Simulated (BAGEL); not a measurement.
**SiH2ClO (SMILES O[SiH]Cl): UHF/def2-TZVP (density fitting with qzvpp-jkfit)**

Aim: the electronic atomisation energy of SiH2ClO at UHF/def2-TZVP (density fitting with qzvpp-jkfit), from 5 runs. 

Program for the calculation: BAGEL 1.2.2.

19 further runs of the same task are left out: 2 that didn't finish, 17 set aside as unsound or not needed.

**1. The molecule**

SiH2ClO: 5 atoms, total charge 0, spin state doublet. As SMILES, `O[SiH]Cl`. Geometry: relaxed at PBE0-D4/def2-TZVP. This is one conformer, not always the lowest.

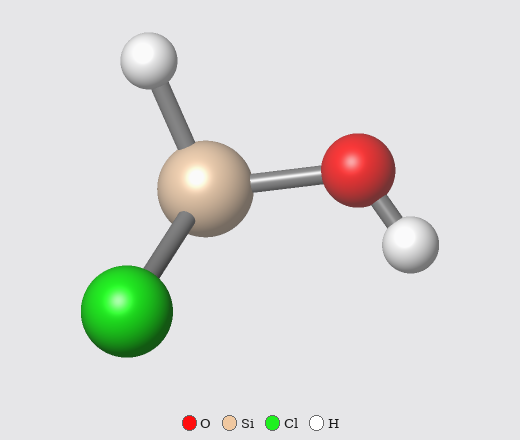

Viewed from a chosen angle; oxygen red, silicon light orange, chlorine green, hydrogen white.

**2. The energy at UHF/def2-TZVP (density fitting with qzvpp-jkfit)**

The input, job.json:

```json
{ "bagel" : [

{
  "title" : "molecule",
  "basis" : "def2-tzvp.json",
  "df_basis" : "qzvpp-jkfit",
  "angstrom" : true,
  "geometry" : [
    { "atom" : "O", "xyz" : [      -0.806100,      -0.432000,      -0.746500 ] },
    { "atom" : "Si", "xyz" : [      -0.092300,       0.479800,       0.414000 ] },
    { "atom" : "Cl", "xyz" : [       1.606600,      -0.440800,       1.143600 ] },
    { "atom" : "H", "xyz" : [      -1.024100,      -1.343200,      -0.540000 ] },
    { "atom" : "H", "xyz" : [       0.316000,       1.736300,      -0.271100 ] }
  ]
},

{ "title" : "uhf", "nopen" : 1 },

{ "title" : "print", "file" : "orbitals.molden", "orbitals" : true }

]}
```

The basis set def2-TZVP is read from a file made from the Basis Set Exchange's data (not shown).

Command:

```sh
$ BAGEL_NUM_THREADS=1 BAGEL job.json > job.out
```

The log of the run:

```text
* using 1 threads per process

  ===============================================================
  ===============================================================

  *** Geometry ***

  { "atom" : "O", "xyz" : [     -1.523308,     -0.816362,     -1.410681 ] },
  { "atom" : "Si", "xyz" : [     -0.174422,      0.906691,      0.782347 ] },
  { "atom" : "Cl", "xyz" : [      3.036034,     -0.832991,      2.161091 ] },
  { "atom" : "H", "xyz" : [     -1.935269,     -2.538280,     -1.020452 ] },
  { "atom" : "H", "xyz" : [      0.597153,      3.281131,     -0.512305 ] },

  Number of auxiliary basis functions:      369

  Since a DF basis is specified, we compute 2- and 3-index integrals:
    o Being stored without compression. Storage requirement is 0.040 GB

  Number of basis functions:      117
  Number of electrons      :       41

    * METHOD: MOLECULE                             0.22

  *** Open-shell HF ***

  === Nuclear Repulsion ===
   141.0093849227

      * DIIS with orbital gradients will be used.

  === UHF iteration (def2-tzvp.json) ===
      0       -824.33764835          0.04322755           0.16
      1       -824.46561594          0.03235855           0.15
      2       -824.52581597          0.02278513           0.20
      3       -824.57831564          0.00119219           0.22
      4       -824.57924662          0.00045626           0.22
      5       -824.57940866          0.00018033           0.22
      6       -824.57944613          0.00006161           0.23
      7       -824.57945530          0.00002302           0.31
      8       -824.57945710          0.00000972           0.20
      9       -824.57945756          0.00000387           0.18
     10       -824.57945763          0.00000128           0.18
     11       -824.57945764          0.00000065           0.19
     12       -824.57945764          0.00000034           0.22
     13       -824.57945764          0.00000015           0.19
     14       -824.57945764          0.00000008           0.21
     15       -824.57945764          0.00000004           0.21
     16       -824.57945764          0.00000002           0.21
     17       -824.57945764          0.00000001           0.23
    * SCF iteration converged.

    * S^2 (UHF) is 0.7549

    * Permanent dipole moment:
           (    0.494454,     0.217669,    -0.126946) a.u.

    * METHOD: UHF                                  3.98

    * METHOD: PRINT                                0.04

  ===============================================================
```

Wall time 6 s (1 thread of Intel Xeon Platinum 8488C (Sapphire Rapids), shared host); peak memory 0.12 GiB.

**3. The Cl atom, same level**

The input, input.json:

```json
{ "bagel": [

{
  "title": "molecule",
  "basis": "def2-tzvp.json",
  "df_basis": "qzvpp-jkfit",
  "angstrom": true,
  "geometry": [
    { "atom": "Cl", "xyz": [       0.000000,       0.000000,       0.000000 ] }
  ]
},

{ "title": "uhf", "nopen": 1 },

{ "title": "print", "file": "orbitals.molden", "orbitals": true }

]}
```

The basis set def2-TZVP is read from a file made from the Basis Set Exchange's data (not shown).

Run the same way, it converges to -459.47681 Eh (log not shown).

**4. The H atom, same level**

The input, input.json:

```json
{ "bagel": [

{
  "title": "molecule",
  "basis": "def2-tzvp.json",
  "df_basis": "qzvpp-jkfit",
  "angstrom": "true",
  "geometry": [
    { "atom": "H", "xyz": [    0.000000,    0.000000,    0.000000 ] }
  ]
},
{ "title": "uhf", "nopen": 1 },
{ "title": "print", "file": "orbitals.molden", "orbitals": "true" }

]}
```

The basis set def2-TZVP is read from a file made from the Basis Set Exchange's data (not shown).

Run the same way, it converges to -0.49981 Eh (log not shown).

**5. The O atom, same level**

The input, input.json:

```json
{ "bagel" : [

{
  "title" : "molecule",
  "basis" : "def2-tzvp.json",
  "df_basis" : "qzvpp-jkfit",
  "angstrom" : true,
  "geometry" : [
    { "atom" : "O", "xyz" : [    0.000000,    0.000000,    0.000000 ] }
  ]
},
{ "title" : "uhf", "nopen" : 2 },
{ "title" : "print", "file" : "orbitals.molden", "orbitals" : true }

]}
```

The basis set def2-TZVP is read from a file made from the Basis Set Exchange's data (not shown).

Run the same way, it converges to -74.81562 Eh (log not shown).

**6. The Si atom**

The input, input.json:

```json
{ "bagel" : [

{
  "title" : "molecule",
  "basis" : "def2-tzvp.json",
  "df_basis" : "qzvpp-jkfit",
  "angstrom" : true,
  "geometry" : [
    { "atom" : "Si", "xyz" : [       0.000000,       0.000000,       0.000000 ] }
  ]
},

{
  "title" : "uhf",
  "charge" : 0,
  "nopen" : 2
},

{
  "title" : "print",
  "file" : "orbitals.molden",
  "orbitals" : true
}

]}
```

The basis set def2-TZVP is read from a file made from the Basis Set Exchange's data (not shown).

Run the same way, it converges to -288.85080 Eh (log not shown).

**7. Outcome**

Level: UHF/def2-TZVP (density fitting with qzvpp-jkfit).

| quantity | value |
| --- | --- |
| molecule: total energy | -824.57946 Eh |
| molecule: dipole moment | 1.41 D |
| molecule: ⟨S²⟩ | 0.755 |
| Cl atom: total energy | -459.47681 Eh |
| Cl atom: dipole moment | 0.00 D |
| Cl atom: ⟨S²⟩ | 0.760 |
| H atom: total energy | -0.49981 Eh |
| H atom: dipole moment | 0.00 D |
| H atom: ⟨S²⟩ | 0.750 |
| O atom: total energy | -74.81562 Eh |
| O atom: dipole moment | 0.00 D |
| O atom: ⟨S²⟩ | 2.008 |
| Si atom: total energy | -288.85080 Eh |
| Si atom: dipole moment | 0.00 D |
| Si atom: ⟨S²⟩ | 2.015 |
| electronic atomisation energy | 11.881 eV |

Taking the molecule apart into free atoms costs 11.88 eV (274 kcal/mol), before zero-point energy and without spin-orbit coupling. Hartree–Fock lacks the correlation of the bonding pairs, which as a rule makes this value much too low; in minimal bases other errors can mask that.
